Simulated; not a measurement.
# Transmission over the surface Brillouin zone: Σ3(111) grain boundary in bcc Ta with Cu (substitutional)

Electrons pass Σ3(111) grain boundary in bcc Ta with Cu (substitutional) along the stacking direction (PBE). Each point is one wave vector in the plane, which is kept on the way through; one spin is counted, at the Fermi level. The mesh has 16 × 16 points. Spin–orbit coupling is left out. The cell repeats in the plane, so there is one such atom to every 19 Å².

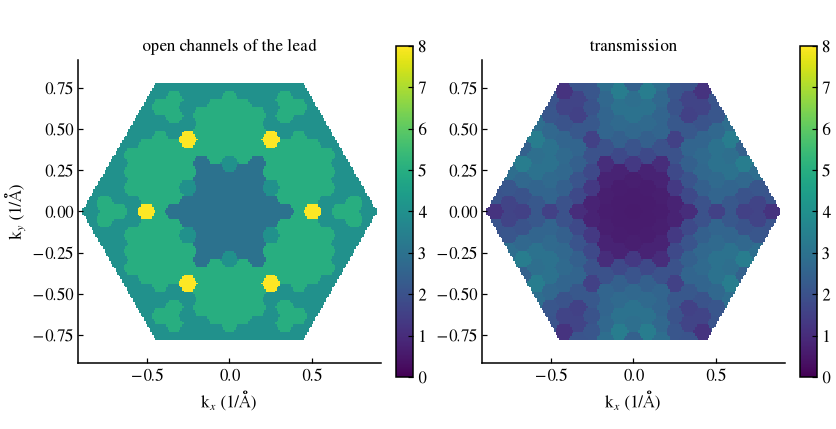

Averaged over the zone the lead offers 4.44 channels a cell and 2.1 pass, 47 %.

Values given without a source come from calculations.

Measured cost: 3.3 min on 4 threads of AMD EPYC 9R14 (Zen 4), shared host (SCF and transmission, PBE, Ta43Cu, 44 atoms, k-mesh 6×6×1, cutoff 420 eV).
